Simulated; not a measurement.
## Li on Ti(0001): change of the work function

Aim: the work function of Ti(0001) at several coverages of Li (fcc site), and the dipole that each adsorbate carries.

Method: plane-wave DFT, PBE, built-in PAW.

## (1) The structure

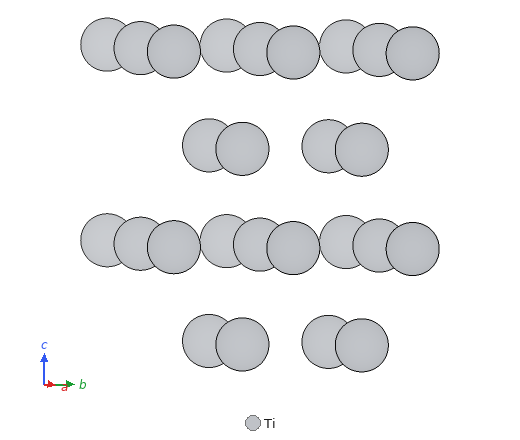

The starting structure, seen from the side, with the c axis up (titanium light grey). 2×2×1 cells are drawn. Some periodic images of atoms are drawn too.

The cell holds 4 atoms: 4 Ti. Cell: a = 2.950 Å, b = 2.950 Å, c = 25.027 Å, α = 90.0°, β = 90.0°, γ = 60.0°. Vacuum lies along c.

## (2) The clean slab

The bare slab comes first, as the zero from which every change is counted. The two lowest layers are held at bulk places and the upper ones relax. The dipole correction removes the false field that a one-sided slab makes across the periodic vacuum, so each face gets a flat vacuum level of its own.

File input.yaml:

```yaml
crystal:
  lattice:
    - [2.95, 0.0, 0.0]
    - [1.475, 2.5547749412, 0.0]
    - [0.0, 0.0, 25.0269]
  atoms:
    - { symbol: Ti, position: [0.6666666667, 0.6666666667, 0.3596130564] }
    - { symbol: Ti, position: [0.0, 0.0, 0.4532043521] }
    - { symbol: Ti, position: [0.6666666667, 0.6666666667, 0.5467956479] }
    - { symbol: Ti, position: [0.0, 0.0, 0.6403869436] }
kpoints:
  mp_grid: { grid: [12, 12, 1] }
hamiltonian:
  xc: pbe
scf:
  occupations: { method: fermi_dirac, width: 0.1 }
  convergence: { dr2_threshold: 1.0e-08 }
efield:
  axis: 3
  dipole_correction: true
  ramp_position: 0.97
  ramp_width: 0.06
relax:
  f_tol: 0.02
  max_steps: 60
  constraints: [{ sites: [0, 1] }]
output:
  write_potential: true
  write_density: true
  volumetric_format: npy
```

Run with:

```console
dft run input.yaml --threads 4 --pin off --max-ram 6144MiB --backend cpu --events-out ev --progress --plain --runs-dir out
```

Numbers of over 12 decimals in the logs are rounded to 6 here.

The program printed:

```text
Engine: dft, aarch64-unknown-linux-gnu
Pseudopotentials: kind: paw
Pseudopotential: Ti, paw, valence charge 12, recommended cutoff 420 eV (normal), Ti.paw
Functional definition: PBE
  parameter kappa = 0.804
  parameter beta = 0.066725
  exchange = pbe_x(kappa = kappa, mu = beta*pi^2/3)
  correlation = pbe_c(beta = beta)
Crystal: 4 atoms, lattice volume = 188.617 Å³
Basis set: ecut = 420 eV, 3611 PW (Γ), exchange–correlation on 40×40×360 points (8 copies of the dense FFT grid, shifted against one another)
Bands: 29, of which v1, the nominal top of the filled ones, is band 24 counted from 1 (23 counted from 0)
Symmetry: 6 space group operations
k-points: 19 of 144 (time reversal used)
Non-local potential: Ti, projectors of the file, l = 0: 3, l = 1: 2, l = 2: 3, l = 3: 1
PAW form: soft (Blöchl's): semilocal exchange-correlation on the pseudo side does not see the compensation charge
PAW one-centre angular grid: Ti, 590 points (default); XC on 64 Gauss nodes
Initial density: superposition of atomic densities (neutral atoms: chi_scale 0, normalization atom), corrected by the library's trained network
Initial wavefunctions: pseudopotential atomic-orbital guess
Functional: x = pbe(κ = 0.804, μ = 0.219515), c = pbe(β = 0.066725)
SCF iter   1: F=—  HF=-9996.827743 eV  |F-HF|=—  |Δ(HF+E_count)|=         —  Δρ=6.22e-3  dr2=3.89e-1  ethr=1.77e-3  p=0.000 e·Å  D=5.72e-14 V/Å  ΔV_dip=-0.00 eV  dr2_dipole=9.47e-6  V_vac-E_F(+/−)=4.09/4.09 eV  ⟨swp⟩=7.0  Hψ=5629  notcnv=0
efield: sawtooth ramp at fractional position 0.9700 (set: `efield.ramp_position`, or a place that a band, a saddle search or an elastic batch's reference lends), width 0.0600; the density the first Hamiltonian is built on has a dipole p = 0.000 e·Å; the dipole correction subtracts the counter field D = 5.72e-14 V/Å, which shifts the + side's vacuum level by -0.00 eV against the − side's; the planar-averaged density in the ramp window peaks in size at 3.0e-5 e/Å³
automatic band count: the SCF goes on with 34 bands, as 29 were too few: the levels above may hold too much charge
preconditioner: auto → LDOS  [metal: Δε(μ)=0.033 eV  Ē_g=2.762 eV  σ=0.100 eV  W_gap=0.08  n_scr=16 (ndim 8)  ℏωp=10.8 eV  f_vac=0.550  D(μ)=8.41/eV (n_scr^D=88)  β→1.0]
SCF iter   2: F=—  HF=-9996.820566 eV  |F-HF|=—  |Δ(HF+E_count)|=   7.18e-3  Δρ=2.07e-3  dr2=1.66e-2  ethr=8.11e-4  p=-0.000 e·Å  D=-3.83e-5 V/Å  ΔV_dip=0.00 eV  dr2_dipole=2.48e-6  V_vac-E_F(+/−)=4.36/4.36 eV  ⟨swp⟩=1.9  Hψ=850  notcnv=0
SCF iter   3: F=—  HF=-9996.820324 eV  |F-HF|=—  |Δ(HF+E_count)|=   2.43e-4  Δρ=7.15e-4  dr2=2.59e-3  ethr=3.45e-5  p=-0.000 e·Å  D=-4.47e-5 V/Å  ΔV_dip=0.00 eV  dr2_dipole=9.85e-8  V_vac-E_F(+/−)=4.36/4.36 eV  ⟨swp⟩=2.1  Hψ=828  notcnv=0
SCF iter   4: F=—  HF=-9996.820197 eV  |F-HF|=—  |Δ(HF+E_count)|=   1.27e-4  Δρ=1.83e-4  dr2=7.43e-5  ethr=5.40e-6  p=-0.000 e·Å  D=-7.22e-6 V/Å  ΔV_dip=0.00 eV  dr2_dipole=6.13e-7  V_vac-E_F(+/−)=4.39/4.39 eV  ⟨swp⟩=2.0  Hψ=788  notcnv=0
SCF iter   5: F=—  HF=-9996.820294 eV  |F-HF|=—  |Δ(HF+E_count)|=   9.74e-5  Δρ=1.05e-4  dr2=4.27e-5  ethr=1.55e-7  p=-0.000 e·Å  D=-6.02e-6 V/Å  ΔV_dip=0.00 eV  dr2_dipole=2.14e-9  V_vac-E_F(+/−)=4.40/4.40 eV  ⟨swp⟩=3.4  Hψ=1271  notcnv=0
SCF iter   6: F=—  HF=-9996.820299 eV  |F-HF|=—  |Δ(HF+E_count)|=   5.17e-6  Δρ=3.45e-5  dr2=6.91e-6  ethr=8.90e-8  p=0.000 e·Å  D=5.34e-6 V/Å  ΔV_dip=-0.00 eV  dr2_dipole=4.49e-12  V_vac-E_F(+/−)=4.41/4.41 eV  ⟨swp⟩=2.2  Hψ=859  notcnv=0
SCF iter   7: F=—  HF=-9996.820326 eV  |F-HF|=—  |Δ(HF+E_count)|=   2.63e-5  Δρ=9.73e-6  dr2=2.31e-7  ethr=1.44e-8  p=0.000 e·Å  D=4.34e-6 V/Å  ΔV_dip=-0.00 eV  dr2_dipole=2.61e-10  V_vac-E_F(+/−)=4.41/4.41 eV  ⟨swp⟩=1.5  Hψ=670  notcnv=0
SCF iter   8: F=—  HF=-9996.820326 eV  |F-HF|=—  |Δ(HF+E_count)|=   3.11e-7  Δρ=4.96e-6  dr2=7.05e-8  ethr=4.82e-10  p=0.000 e·Å  D=3.41e-6 V/Å  ΔV_dip=-0.00 eV  dr2_dipole=1.15e-11  V_vac-E_F(+/−)=4.41/4.41 eV  ⟨swp⟩=3.0  Hψ=1249  notcnv=0
SCF iter   9: F=-9996.820326 eV  HF=-9996.820326 eV  |F-HF|=4.66e-9  |Δ(HF+E_count)|=   1.10e-8  Δρ=1.31e-6  dr2=3.16e-9  ethr=2.08e-11  p=0.000 e·Å  D=1.86e-6 V/Å  ΔV_dip=-0.00 eV  dr2_dipole=2.64e-11  V_vac-E_F(+/−)=4.41/4.41 eV  ⟨swp⟩=7.9  Hψ=4145  notcnv=0
SCF 1 converged in 9 iterations: F = -9996.820326 eV  dr2 = 3.16e-9
  greatest PAW one-centre occupation: 0.999 electrons in one spin orbital (limit 2), on the Ti atom at site 2 (counted from 0), in its partial waves of l = 0
relax step   1: F+E_penalty+E_count = -9996.82032589 eV  Δ(F+E_penalty+E_count) = +0.000e0 eV  max|allowed force component| = 6.136e-1 eV/Å  Δτ_max = 0.0000 Å  (9 SCF iters, accepted)
Bands: 34, of which v1, the nominal top of the filled ones, is band 24 counted from 1 (23 counted from 0)
Initial density: handed on by an earlier stage of this run
Initial wavefunctions: those handed on with the density
SCF iter   1: F=—  HF=-9997.020719 eV  |F-HF|=—  |Δ(HF+E_count)|=         —  Δρ=1.54e-2  dr2=3.23e0  ethr=3.10e-3  p=0.000 e·Å  D=6.90e-7 V/Å  ΔV_dip=-0.00 eV  dr2_dipole=2.03e-1  V_vac-E_F(+/−)=4.45/4.45 eV  ⟨swp⟩=4.8  Hψ=1854  notcnv=0
efield: sawtooth ramp at fractional position 0.9700 (set: `efield.ramp_position`, or a place that a band, a saddle search or an elastic batch's reference lends), width 0.0600; the density the first Hamiltonian is built on has a dipole p = 0.000 e·Å; the dipole correction subtracts the counter field D = 6.90e-7 V/Å, which shifts the + side's vacuum level by -0.00 eV against the − side's; the planar-averaged density in the ramp window peaks in size at 8.7e-6 e/Å³
preconditioner: auto → LDOS  [metal: Δε(μ)=0.006 eV  Ē_g=2.864 eV  σ=0.100 eV  W_gap=0.02  n_scr=16 (ndim 8)  ℏωp=10.8 eV  f_vac=0.560  D(μ)=7.32/eV (n_scr^D=62)  β→1.0]
SCF iter   2: F=—  HF=-9996.896701 eV  |F-HF|=—  |Δ(HF+E_count)|=   1.24e-1  Δρ=7.26e-3  dr2=5.18e-1  ethr=3.10e-3  p=0.018 e·Å  D=1.74e-2 V/Å  ΔV_dip=-0.44 eV  dr2_dipole=8.81e-2  V_vac-E_F(+/−)=4.00/4.43 eV  ⟨swp⟩=2.1  Hψ=1128  notcnv=0
SCF iter   3: F=—  HF=-9996.864918 eV  |F-HF|=—  |Δ(HF+E_count)|=   3.18e-2  Δρ=2.42e-3  dr2=6.44e-2  ethr=1.08e-3  p=0.007 e·Å  D=6.93e-3 V/Å  ΔV_dip=-0.17 eV  dr2_dipole=1.04e-2  V_vac-E_F(+/−)=4.26/4.43 eV  ⟨swp⟩=2.1  Hψ=988  notcnv=0
SCF iter   4: F=—  HF=-9996.859779 eV  |F-HF|=—  |Δ(HF+E_count)|=   5.14e-3  Δρ=9.85e-4  dr2=8.07e-3  ethr=1.34e-4  p=0.007 e·Å  D=6.69e-3 V/Å  ΔV_dip=-0.17 eV  dr2_dipole=2.47e-3  V_vac-E_F(+/−)=4.26/4.43 eV  ⟨swp⟩=2.1  Hψ=974  notcnv=0
SCF iter   5: F=—  HF=-9996.859571 eV  |F-HF|=—  |Δ(HF+E_count)|=   2.08e-4  Δρ=1.72e-4  dr2=9.56e-5  ethr=1.68e-5  p=0.006 e·Å  D=5.68e-3 V/Å  ΔV_dip=-0.14 eV  dr2_dipole=1.68e-5  V_vac-E_F(+/−)=4.29/4.43 eV  ⟨swp⟩=1.9  Hψ=759  notcnv=0
SCF iter   6: F=—  HF=-9996.859598 eV  |F-HF|=—  |Δ(HF+E_count)|=   2.75e-5  Δρ=9.00e-5  dr2=6.59e-5  ethr=1.99e-7  p=0.005 e·Å  D=5.13e-3 V/Å  ΔV_dip=-0.13 eV  dr2_dipole=5.10e-6  V_vac-E_F(+/−)=4.30/4.43 eV  ⟨swp⟩=2.3  Hψ=888  notcnv=0
SCF iter   7: F=—  HF=-9996.859606 eV  |F-HF|=—  |Δ(HF+E_count)|=   8.13e-6  Δρ=5.04e-5  dr2=8.15e-6  ethr=1.37e-7  p=0.005 e·Å  D=4.68e-3 V/Å  ΔV_dip=-0.12 eV  dr2_dipole=1.85e-6  V_vac-E_F(+/−)=4.31/4.43 eV  ⟨swp⟩=1.7  Hψ=678  notcnv=0
SCF iter   8: F=—  HF=-9996.859637 eV  |F-HF|=—  |Δ(HF+E_count)|=   3.11e-5  Δρ=1.65e-5  dr2=1.25e-6  ethr=1.70e-8  p=0.005 e·Å  D=4.37e-3 V/Å  ΔV_dip=-0.11 eV  dr2_dipole=3.61e-8  V_vac-E_F(+/−)=4.32/4.43 eV  ⟨swp⟩=2.5  Hψ=1020  notcnv=0
SCF iter   9: F=—  HF=-9996.859637 eV  |F-HF|=—  |Δ(HF+E_count)|=   1.30e-7  Δρ=6.35e-6  dr2=1.45e-7  ethr=2.60e-9  p=0.004 e·Å  D=4.27e-3 V/Å  ΔV_dip=-0.11 eV  dr2_dipole=6.59e-9  V_vac-E_F(+/−)=4.32/4.43 eV  ⟨swp⟩=2.1  Hψ=814  notcnv=0
SCF iter  10: F=—  HF=-9996.859637 eV  |F-HF|=—  |Δ(HF+E_count)|=   2.23e-8  Δρ=1.77e-6  dr2=1.75e-8  ethr=3.01e-10  p=0.004 e·Å  D=4.25e-3 V/Å  ΔV_dip=-0.11 eV  dr2_dipole=1.63e-9  V_vac-E_F(+/−)=4.32/4.43 eV  ⟨swp⟩=2.6  Hψ=940  notcnv=0
SCF iter  11: F=-9996.859637 eV  HF=-9996.859637 eV  |F-HF|=8.57e-10  |Δ(HF+E_count)|=   7.38e-9  Δρ=6.03e-7  dr2=2.44e-9  ethr=2.08e-11  p=0.004 e·Å  D=4.24e-3 V/Å  ΔV_dip=-0.11 eV  dr2_dipole=4.98e-10  V_vac-E_F(+/−)=4.32/4.43 eV  ⟨swp⟩=9.3  Hψ=3722  notcnv=0
SCF 2 converged in 11 iterations: F = -9996.859637 eV  dr2 = 2.44e-9
  greatest PAW one-centre occupation: 0.999 electrons in one spin orbital (limit 2), on the Ti atom at site 1 (counted from 0), in its partial waves of l = 0
relax step   2: F+E_penalty+E_count = -9996.85963747 eV  Δ(F+E_penalty+E_count) = -3.931e-2 eV  max|allowed force component| = 4.318e-1 eV/Å  Δτ_max = 0.1956 Å  (11 SCF iters, accepted)
iter 1 solved again at ethr=1.59e-3 eV; its pass at ethr=3.10e-3 eV (dr2=7.66e-1 eV) is discarded
SCF iter   1: F=—  HF=-9996.908496 eV  |F-HF|=—  |Δ(HF+E_count)|=         —  Δρ=7.69e-3  dr2=8.62e-1  ethr=1.59e-3  p=0.004 e·Å  D=4.24e-3 V/Å  ΔV_dip=-0.11 eV  dr2_dipole=4.10e-2  V_vac-E_F(+/−)=4.31/4.42 eV  ⟨swp⟩=1.0  Hψ=2302  notcnv=0
efield: sawtooth ramp at fractional position 0.9700 (set: `efield.ramp_position`, or a place that a band, a saddle search or an elastic batch's reference lends), width 0.0600; the density the first Hamiltonian is built on has a dipole p = 0.004 e·Å; the dipole correction subtracts the counter field D = 4.24e-3 V/Å, which shifts the + side's vacuum level by -0.11 eV against the − side's; the planar-averaged density in the ramp window peaks in size at 7.3e-6 e/Å³
preconditioner: auto → LDOS  [metal: Δε(μ)=0.012 eV  Ē_g=2.791 eV  σ=0.100 eV  W_gap=0.03  n_scr=16 (ndim 8)  ℏωp=10.8 eV  f_vac=0.555  D(μ)=7.84/eV (n_scr^D=74)  β→1.0]
SCF iter   2: F=—  HF=-9996.881424 eV  |F-HF|=—  |Δ(HF+E_count)|=   2.71e-2  Δρ=3.90e-3  dr2=1.36e-1  ethr=1.59e-3  p=-0.001 e·Å  D=-1.03e-3 V/Å  ΔV_dip=0.03 eV  dr2_dipole=2.98e-5  V_vac-E_F(+/−)=4.46/4.44 eV  ⟨swp⟩=2.1  Hψ=803  notcnv=0
SCF iter   3: F=—  HF=-9996.876836 eV  |F-HF|=—  |Δ(HF+E_count)|=   4.59e-3  Δρ=1.02e-3  dr2=7.96e-3  ethr=2.84e-4  p=0.001 e·Å  D=1.33e-3 V/Å  ΔV_dip=-0.03 eV  dr2_dipole=4.47e-4  V_vac-E_F(+/−)=4.39/4.43 eV  ⟨swp⟩=2.0  Hψ=893  notcnv=0
SCF iter   4: F=—  HF=-9996.876294 eV  |F-HF|=—  |Δ(HF+E_count)|=   5.42e-4  Δρ=2.15e-4  dr2=1.88e-4  ethr=1.66e-5  p=0.001 e·Å  D=1.32e-3 V/Å  ΔV_dip=-0.03 eV  dr2_dipole=4.33e-5  V_vac-E_F(+/−)=4.39/4.43 eV  ⟨swp⟩=2.0  Hψ=779  notcnv=0
SCF iter   5: F=—  HF=-9996.876314 eV  |F-HF|=—  |Δ(HF+E_count)|=   2.03e-5  Δρ=8.59e-5  dr2=4.19e-5  ethr=3.92e-7  p=0.002 e·Å  D=1.54e-3 V/Å  ΔV_dip=-0.04 eV  dr2_dipole=6.00e-6  V_vac-E_F(+/−)=4.39/4.42 eV  ⟨swp⟩=2.3  Hψ=962  notcnv=0
SCF iter   6: F=—  HF=-9996.876353 eV  |F-HF|=—  |Δ(HF+E_count)|=   3.85e-5  Δρ=3.19e-5  dr2=6.27e-6  ethr=8.73e-8  p=0.002 e·Å  D=1.75e-3 V/Å  ΔV_dip=-0.04 eV  dr2_dipole=2.46e-7  V_vac-E_F(+/−)=4.38/4.42 eV  ⟨swp⟩=2.0  Hψ=789  notcnv=0
SCF iter   7: F=—  HF=-9996.876383 eV  |F-HF|=—  |Δ(HF+E_count)|=   3.04e-5  Δρ=1.32e-5  dr2=9.85e-7  ethr=1.31e-8  p=0.002 e·Å  D=1.88e-3 V/Å  ΔV_dip=-0.05 eV  dr2_dipole=1.33e-7  V_vac-E_F(+/−)=4.38/4.42 eV  ⟨swp⟩=2.1  Hψ=797  notcnv=0
SCF iter   8: F=—  HF=-9996.876384 eV  |F-HF|=—  |Δ(HF+E_count)|=   1.86e-7  Δρ=5.15e-6  dr2=2.26e-7  ethr=2.05e-9  p=0.002 e·Å  D=1.96e-3 V/Å  ΔV_dip=-0.05 eV  dr2_dipole=1.79e-8  V_vac-E_F(+/−)=4.37/4.42 eV  ⟨swp⟩=2.1  Hψ=829  notcnv=0
SCF iter   9: F=-9996.876384 eV  HF=-9996.876384 eV  |F-HF|=5.95e-9  |Δ(HF+E_count)|=   1.34e-8  Δρ=1.63e-6  dr2=7.68e-9  ethr=2.08e-11  p=0.002 e·Å  D=1.99e-3 V/Å  ΔV_dip=-0.05 eV  dr2_dipole=3.83e-10  V_vac-E_F(+/−)=4.37/4.42 eV  ⟨swp⟩=8.6  Hψ=4536  notcnv=0
SCF 3 converged in 9 iterations: F = -9996.876384 eV  dr2 = 7.68e-9
relax step   3: F+E_penalty+E_count = -9996.87638356 eV  Δ(F+E_penalty+E_count) = -1.675e-2 eV  max|allowed force component| = 1.190e-2 eV/Å  Δτ_max = 0.0899 Å  (9 SCF iters, accepted)
NSCF: frozen V_eff on 19 k-points
the band table was solved once a step of the walk had ended and its energy, with any forces and stress, was formed, with the checks that follow a solve (2893 applications of the Hamiltonian). They found nothing against the state; the energy, forces and stress were not computed again (output.eigenvalues in the input reference)
WARN: The input density's exchange-correlation potential varies sharply where the density is thin. Do not read a vacuum level from v_tot or v_xc, or from such a field of the output density. On a cell that repeats whose density bears no net charge and no dipole along the vacuum's axis use v_es (v_loc + v_h of the components); under efield.dipole_correction with no amplitude use v_es + v_field, which holds any external [...]
SCF converged after 9 iterations
Free energy (F): -9996.876384 eV
Harris-Foulkes:  -9996.876384 eV  (|F-HF|=5.95e-9)
Internal energy: -9996.623465 eV  (E = F + TS)
E sigma→0 (E₀):  -9996.749924 eV
Entropy (-TS):   -0.252919 eV (-63.230 meV/atom)
Fermi energy:    2.290332 eV
Dipole field:    D = 0.002018 V/Å  (p = 0.002104 e·Å, saw-weighted, corrected)
Work function:   Φ+ = 4.3729 eV   Φ− = 4.4234 eV
Levels:          The Fermi level and band energies are counted from a zero that moves with the ramp; work functions are not
--- Per-component energies (eV) ---
  E_band       = -1160.708086
  E_kinetic    = 1085.706683
  E_local      = -50168.131695  (includes V_loc(G=0)·N_el)
  E_nonlocal   = 34.277157
  E_hartree    = 24527.751569
  E_xc         = -386.964372
  E_vxc        = -483.802244  (∫ρ·V_xc dr)
  E_paw        = -4190.770097  (= ΣΔE_a)
  E_vpaw       = -684.249600  (= ΣTr[D̂ρ^β])
  E_aug_tail   = 0.000492  (compensation charges beyond the density's cutoff)
  E_efield     = 0.000002  (sawtooth field / dipole correction)
  E_vefield    = 0.000915  (∫n·V_field dr)
  E_ewald      = 19101.506797
  E_smearing   = -0.252919  (= −TS)
  E_closure    = -0.000000  (closes the sum)
  Σ components = -9996.876384   (vs F -9996.876384, Δ=0.00e0)
--- Forces (eV/Å), atoms counted from 1 ---
  atom   1  Ti     0.00000000     0.00000000     0.60717096
  atom   2  Ti     0.00000000    -0.00000000    -0.58698495
  atom   3  Ti     0.00000000     0.00000000    -0.00824482
  atom   4  Ti    -0.00000000    -0.00000000    -0.01190260
  max |Σ_I F_I| component: 3.86e-5 eV/Å
--- Band table (eV; the first three rows and the last of 19) ---
  k-point 0: bands = [... 20 lower, 2.0512, 2.2819, 2.7160, 2.7943, 2.9364, 2.9364, 3.0094, 3.0094, ... 6 higher]
  k-point 1: bands = [... 20 lower, 1.9894, 2.2496, 2.5399, 2.6448, 2.8456, 2.9373, 3.0405, 3.0898, ... 6 higher]
  k-point 2: bands = [... 20 lower, 1.7486, 2.0197, 2.1514, 2.4575, 2.5617, 2.7274, 3.0024, 3.2370, ... 6 higher]
  k-point 18: bands = [... 20 lower, 1.1279, 1.5089, 1.5929, 2.2386, 2.2466, 2.3803, 2.4174, 2.5706, ... 6 higher]
--- Relaxed structure (3 steps of the walk, 3 accepted, 0 SCFs on fresh bases) ---
  F+E_penalty+E_count = -9996.87638356 eV   max|allowed force component| = 1.190e-2 eV/Å
  atoms:
    - { symbol: Ti, position: [0.666667, 0.666667, 0.3596130564] }
    - { symbol: Ti, position: [0.0, 0.0, 0.4532043521] }
    - { symbol: Ti, position: [0.666667, 0.666667, 0.549513] }
    - { symbol: Ti, position: [0, 0, 0.636167] }
```

Elapsed: 9.6 s, on 4 threads of Arm Neoverse V1, shared host; peak memory 0.51 GiB; 37 s of CPU time.

Step by step:

```
step  energy less that of the first step (eV)  largest force component (eV/Å)
   1                                   0.0000                          0.6136
   2                                  -0.0393                          0.4318
   3                                  -0.0561                          0.0119
```

The run keeps the 6 symmetry operations that it works with, so distortions that break them were not tested.

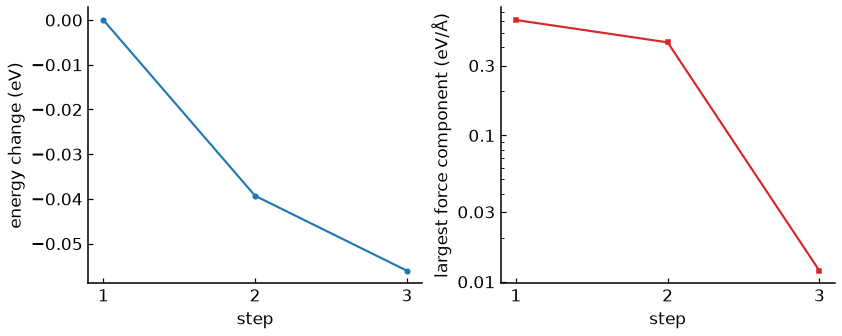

Energy and largest force along the relaxation.

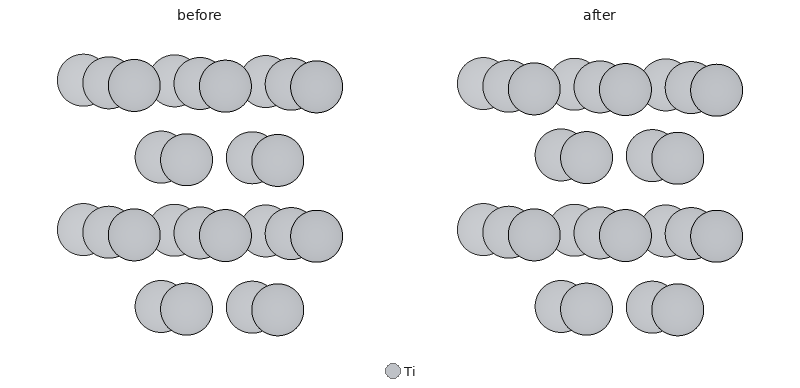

Before and after, at one scale.

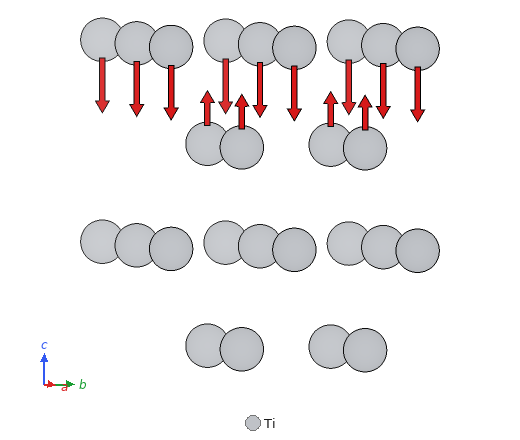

Displacements in the relaxation, exaggerated; the longest in the cell stands for 0.11 Å. 2×2×1 cells are drawn. Some periodic images of atoms are drawn too.

The atoms that moved most (Å):

```
atom     dx     dy      dz  length
 Ti4  0.000  0.000  -0.106   0.106
 Ti3  0.000  0.000   0.068   0.068
```

Final coordinates:

```cif
data_structure
_symmetry_space_group_name_H-M 'P 1'
_symmetry_Int_Tables_number 1
_cell_length_a 2.9500
_cell_length_b 2.9500
_cell_length_c 25.0269
_cell_angle_alpha 90.000
_cell_angle_beta 90.000
_cell_angle_gamma 60.000
_cell_volume 188.62
loop_
_atom_site_label
_atom_site_type_symbol
_atom_site_fract_x
_atom_site_fract_y
_atom_site_fract_z
_atom_site_occupancy
Ti1 Ti 0.66667 0.66667 0.35961 1
Ti2 Ti 0.00000 0.00000 0.45320 1
Ti3 Ti 0.66667 0.66667 0.54951 1
Ti4 Ti 0.00000 0.00000 0.63617 1
```

Numbers from this step:

* energy at zero smearing: -9996.7499 eV
* work function, upper face: 4.373 eV
* work function, lower face: 4.423 eV
* dipole along the normal: 0.002104 e·Å
* step between the vacuum levels: -0.05051 eV

(Part 1 of 3 ends here.)

[Logs are printed without paths, hosts, clocks, repeated set-up lines and the standing remarks that a program may print on its own settings, such as how far it seeks lower states.]

[Hosts, paths, dates, database ids (printed as entryN), source tags and the programs' standing remarks are cut or masked in the printed files.]

[Maps of the electrostatic potential energy from the program leave out the sawtooth potential of an applied field or a dipole correction, so their vacuum need not be flat; planar profiles and work functions include it.]
